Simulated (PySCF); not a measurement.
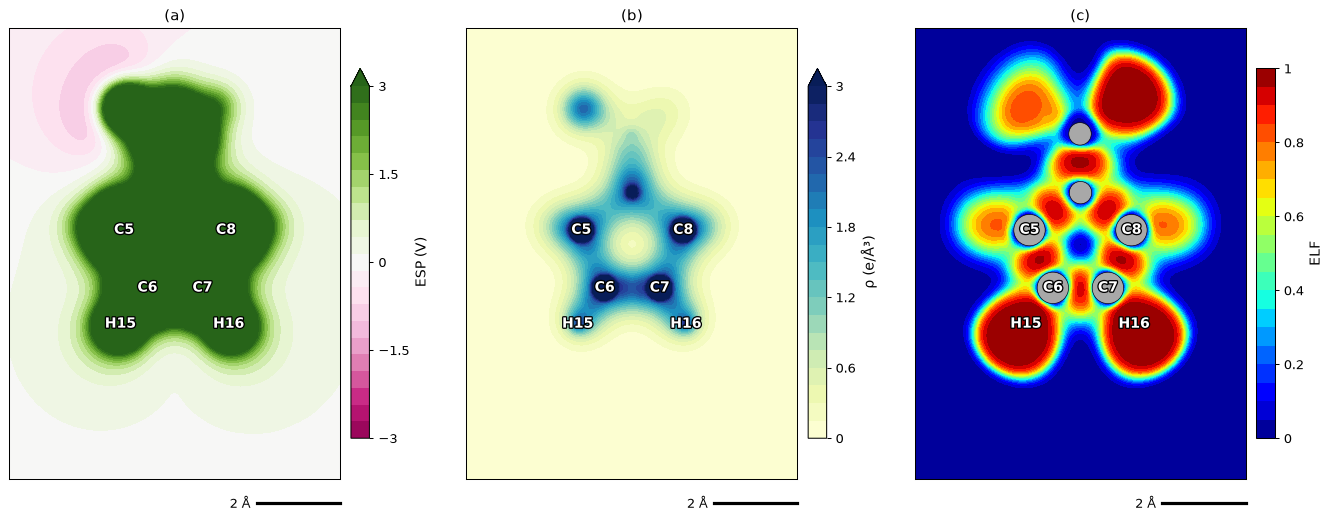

Figure. C₅H₁₀BFSi. (a) molecular electrostatic potential; (b) electron density; (c) ELF on the plane of atoms C6, C7 and H16. Grey discs cover the atomic cores in the ELF map.

Geometry: GFN2-xTB.

Method: PySCF 2.14.0, PBE0/pcSseg-1, SCF density, gas phase, non-relativistic.

```yaml
atoms:
  - { symbol: F, position_ang: [2.1933, -1.9470, 0.0242] }
  - { symbol: B, position_ang: [1.4927, -1.1512, 0.8194] }
  - { symbol: C, position_ang: [0.3819, -0.2546, 0.2092] }
  - { symbol: Si, position_ang: [1.3209, 1.3367, -0.3613] }
  - { symbol: C, position_ang: [-0.3446, -0.8241, -1.0356] }
  - { symbol: C, position_ang: [-1.7164, -0.2330, -0.9417] }
  - { symbol: C, position_ang: [-1.9425, 0.3118, 0.2406] }
  - { symbol: C, position_ang: [-0.7617, 0.1863, 1.1534] }
  - { symbol: H, position_ang: [1.8185, -1.1441, 1.9500] }
  - { symbol: H, position_ang: [0.3176, 2.2183, -0.9598] }
  - { symbol: H, position_ang: [2.3440, 0.9871, -1.3472] }
  - { symbol: H, position_ang: [1.9318, 1.9905, 0.7988] }
  - { symbol: H, position_ang: [0.1526, -0.5730, -1.9751] }
  - { symbol: H, position_ang: [-0.4089, -1.9172, -0.9921] }
  - { symbol: H, position_ang: [-2.4149, -0.2974, -1.7589] }
  - { symbol: H, position_ang: [-2.8599, 0.7723, 0.5666] }
  - { symbol: H, position_ang: [-0.5474, 1.1182, 1.6818] }
  - { symbol: H, position_ang: [-0.9657, -0.5731, 1.9162] }
```

### Interpret the plot.

- The section cuts through C and H sites.
- C–C (1.32 Å): ρ at the midpoint is about 2.3 e/Å³; the ELF peaks at about 0.90 between the atoms (a short, multiple covalent bond).
- C–H (1.08 Å): ρ is about 2 e/Å³ halfway; the ELF climbs to about 1 towards the hydrogen, as it does in any bond to H: a covalent bond by its length.
- C–C (1.50 Å): ρ at the midpoint is about 1.7 e/Å³; the ELF peaks at about 0.95 between the atoms (a shared electron pair).
- The ELF also peaks beside F1, away from the bonds: lone-pair regions.
- Outside the dense part of the molecule the potential is most negative (−0.9 V) near F1, which lies off the plane.

The PBE0/pcSseg-1 NMR shielding run behind this (18 atoms in its input) took 52 s (wall time) on one thread of Intel Xeon Platinum 8259CL, with a peak memory of 0.9 GiB. The host was shared with other jobs, which can slow a run.
